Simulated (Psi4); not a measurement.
# MoCl2O2 (molybdenum dichloride dioxide) at HSE06/def2-SVP (core potential)

What is the vertical singlet–triplet gap of MoCl2O2 (molybdenum dichloride dioxide) at HSE06/def2-SVP (core potential)? 

The calculation is run with Psi4 1.11.

23 further runs of the same task are left out: 23 that didn't finish.

## 1. The system as given

The species is MoCl2O2 (5 atoms), meant as a singlet with charge 0. As SMILES, `O=[Mo](=O)(Cl)Cl`. The shape is that of a PBE0-D4/def2-TZVP optimisation.

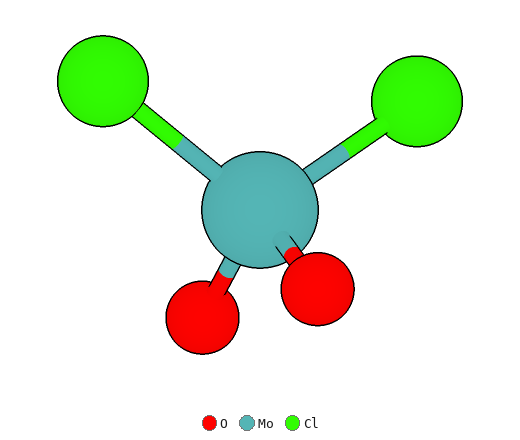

The structure, seen from a chosen angle (oxygen red, molybdenum teal, chlorine green).

## 2. Energy and forces at HSE06/def2-SVP (core potential)

input.inp

```
memory 2200 MB

molecule molecule1 {
  0 1
  O      0.160790    -0.193810     1.710330
  Mo     0.067390    -0.061640     0.055230
  O      1.227030    -1.074450    -0.573270
  Cl    -1.960190    -0.720580    -0.637400
  Cl     0.504990     2.050480    -0.554890
  symmetry c1
  no_reorient
  no_com
}

set puream true
set e_convergence 1e-09
set d_convergence 1e-08
set scf_type pk
set dft_radial_points 99
set dft_spherical_points 590

result, w = gradient('hse06/def2-SVP', return_wfn=True)
oeprop(w, 'QUADRUPOLE', 'LOWDIN_CHARGES', 'DIPOLE', title='HSE06')
```

Started as:

```
$ psi4 -i input.inp -o input.out -n 1
```

input.out:

```text
[...]
    !!!  WARNING: ECP capability is in beta. Please check occupations closely.  !!!
[...]
  Running in c1 symmetry.
[...]
  Nuclear repulsion =  327.309723448332477
[...]
  Multiplicity = 1
[...]
  Nalpha       = 32
  Nbeta        = 32
[...]
    Number of basis functions: 95
[...]
   @RKS iter   1: -1137.47732260618773    2.82724e-01   1.51956e-02 ADIIS/DIIS
[...]
   @RKS iter  14: -1138.40496149269529   -5.27507e-11   7.45745e-09 DIIS
[...]
    Orbital Energies [Eh]
    ---------------------
    Doubly Occupied:
       1A   -101.709954     2A   -101.709929     3A    -19.270839
       4A    -19.270836     5A     -9.555314     6A     -9.555299
       7A     -7.291044     8A     -7.291035     9A     -7.287135
      10A     -7.287123    11A     -7.286162    12A     -7.286157
      13A     -2.745575    14A     -1.752686    15A     -1.742233
      16A     -1.726841    17A     -0.964167    18A     -0.955902
      19A     -0.856785    20A     -0.851887    21A     -0.482583
      22A     -0.471563    23A     -0.459405    24A     -0.459164
      25A     -0.442916    26A     -0.418590    27A     -0.388251
      28A     -0.369819    29A     -0.368903    30A     -0.354557
      31A     -0.353790    32A     -0.352362
[...]
  @RKS Final Energy: -1138.40496149269529
   => Energetics <=
    Nuclear Repulsion Energy =            327.3097234483324769
    One-Electron Energy =               -2244.3019915093959753
    Two-Electron Energy =                 840.9411345175717543
    DFT Exchange-Correlation Energy =     -62.3538279492035556
    Empirical Dispersion Energy =           0.0000000000000000
    VV10 Nonlocal Energy =                  0.0000000000000000
    Total Energy =                      -1138.4049614926952927
[...]
  -Total Gradient:
     Atom            X                  Y                   Z
    ------   -----------------  -----------------  -----------------
       1       -0.000282705230     0.000245133568     0.000526644407
       2       -0.004125574328     0.003748358771    -0.003369041820
       3        0.000232698916    -0.000184543359    -0.000576642824
       4        0.005485908123     0.001880960277     0.001835287399
       5       -0.001276130686    -0.005720591924     0.001611530010
[...]
 Multipole Moments:
 ------------------------------------------------------------------------------------
     Multipole            Electronic (a.u.)      Nuclear  (a.u.)        Total (a.u.)
 ------------------------------------------------------------------------------------
 L = 1.  Multiply by 2.5417464519 to convert [e a0] to [Debye]
 Dipole X            :         23.6779116          -23.9851221           -0.3072105
 Dipole Y            :        -21.6386821           21.9194247            0.2807426
 Dipole Z            :         19.3999932          -19.6516966           -0.2517034
 Magnitude           :                                                    0.4863633
 L = 2.  Multiply by 1.3450342976 to convert [e a0^2] to [Debye ang]
 Quadrupole XX       :       -336.2469561          292.7214112          -43.5255448
 Quadrupole XY       :       -109.0116549          109.8479528            0.8362978
[...]
```

Run time: 1.8 min. Hardware: 1 thread of Intel Xeon at 2.50GHz (Skylake/Cascade Lake), shared host; peak memory 1 GiB.

## 3. The triplet

input.inp

```
memory 2.2 GB

molecule mol {
  0 3
  O      0.160790    -0.193810     1.710330
  Mo     0.067390    -0.061640     0.055230
  O      1.227030    -1.074450    -0.573270
  Cl    -1.960190    -0.720580    -0.637400
  Cl     0.504990     2.050480    -0.554890
  symmetry c1
  no_reorient
  no_com
}

set basis def2-SVP
set reference uks
set puream true
set e_convergence 1e-09
set d_convergence 1e-08
set scf_type pk
set dft_radial_points 99
set dft_spherical_points 590
set maxiter 100

E, wfn = gradient('hse06', return_wfn=True)
oeprop(wfn, 'WIBERG_LOWDIN_INDICES', 'MULLIKEN_CHARGES', 'QUADRUPOLE', title='HSE06')
print_variables()
```

Started as:

```
$ psi4 input.inp input.out -n 1
```

input.out:

```text
[...]
    !!!  WARNING: ECP capability is in beta. Please check occupations closely.  !!!
[...]
  Running in c1 symmetry.
[...]
  Nuclear repulsion =  327.309723448332477
[...]
  Multiplicity = 3
[...]
  Nalpha       = 33
  Nbeta        = 31
[...]
    Number of basis functions: 95
[...]
   @UKS iter   1: -1137.47747737715531    2.82570e-01   1.39269e-02 DIIS/ADIIS
[...]
   @UKS iter  29: -1138.26762015943427   -1.05956e-10   5.67030e-09 DIIS
[...]
   @S^2 Observed:                2.025466840E+00
[...]
    Orbital Energies [Eh]
    ---------------------
    Alpha Occupied:
       1A   -101.687462     2A   -101.687437     3A    -19.316670
       4A    -19.316665     5A     -9.532701     6A     -9.532683
       7A     -7.268185     8A     -7.268173     9A     -7.264845
      10A     -7.264835    11A     -7.264075    12A     -7.264060
      13A     -2.717623    14A     -1.737740    15A     -1.717461
      16A     -1.702806    17A     -1.018750    18A     -1.007608
      19A     -0.837329    20A     -0.831968    21A     -0.540715
      22A     -0.496990    23A     -0.479440    24A     -0.461967
      25A     -0.460959    26A     -0.448704    27A     -0.413446
      28A     -0.389898    29A     -0.371019    30A     -0.352321
      31A     -0.347773    32A     -0.343057    33A     -0.209025
[...]
  @UKS Final Energy: -1138.26762015943427
   => Energetics <=
    Nuclear Repulsion Energy =            327.3097234483324769
    One-Electron Energy =               -2244.6490165094442091
    Two-Electron Energy =                 841.4771171429038077
    DFT Exchange-Correlation Energy =     -62.4054442412263484
    Empirical Dispersion Energy =           0.0000000000000000
    VV10 Nonlocal Energy =                  0.0000000000000000
    Total Energy =                      -1138.2676201594342729
[...]
  -Total Gradient:
     Atom            X                  Y                   Z
    ------   -----------------  -----------------  -----------------
       1        0.001004064222     0.001915412317    -0.094538020512
       2        0.046892320085    -0.042857226267     0.038420989641
       3       -0.063406364728     0.055112174138     0.043410371715
       4        0.016420312514     0.002609001747     0.006660712044
       5       -0.000865317759    -0.016819924566     0.006082595238
[...]
 Multipole Moments:
 ------------------------------------------------------------------------------------
     Multipole            Electronic (a.u.)      Nuclear  (a.u.)        Total (a.u.)
 ------------------------------------------------------------------------------------
 L = 1.  Multiply by 2.5417464519 to convert [e a0] to [Debye]
 Dipole X            :         24.1213379          -23.9851221            0.1362159
 Dipole Y            :        -22.0438807           21.9194247           -0.1244560
 Dipole Z            :         19.7632731          -19.6516966            0.1115765
 Magnitude           :                                                    0.2156232
 L = 2.  Multiply by 1.3450342976 to convert [e a0^2] to [Debye ang]
 Quadrupole XX       :       -336.6912927          292.7214112          -43.9698815
 Quadrupole XY       :       -110.2918158          109.8479528           -0.4438631
[...]
  Mulliken Charges: (a.u.)
   Center  Symbol    Alpha    Beta     Spin     Total
       1     O     4.43454  3.78893  0.64561 -0.22348
       2    MO     6.86556  6.31025  0.55531  0.82418
       3     O     4.43455  3.78893  0.64563 -0.22348
       4    CL     8.63268  8.55596  0.07672 -0.18864
       5    CL     8.63267  8.55593  0.07674 -0.18859
   Total alpha = 33.00000, Total beta = 31.00000, Total charge =  0.00000
  Wiberg Bond Indices using Orthogonal Lowdin Orbitals:
  Total Bond Index:
[...]
```

Run time: 3.1 min. Hardware: 1 thread of Intel Xeon at 2.50GHz (Skylake/Cascade Lake), shared host; peak memory 1 GiB.

## 4. Results

Level: HSE06/def2-SVP (core potential).

| quantity | value |
| --- | --- |
| singlet: total energy | -1138.40496 Eh |
| singlet: dipole moment | 1.24 D |
| singlet: HOMO energy | -9.59 eV |
| singlet: LUMO energy | -4.18 eV |
| singlet: HOMO–LUMO gap | 5.40 eV |
| singlet: largest force on an atom | 0.335 eV/Å |
| triplet: total energy | -1138.26762 Eh |
| triplet: dipole moment | 0.55 D |
| triplet: HOMO energy (highest over α and β) | -5.69 eV |
| triplet: ⟨S²⟩ | 2.025 |
| triplet: largest force on an atom | 4.863 eV/Å |
| vertical energy of the triplet above the singlet | 3.737 eV |

**Reading.** At this shape the triplet lies 3.74 eV (361 kJ/mol) above the singlet. The largest force (singlet) is 0.33 eV/Å: the shape isn't a stationary point for this species at this level.
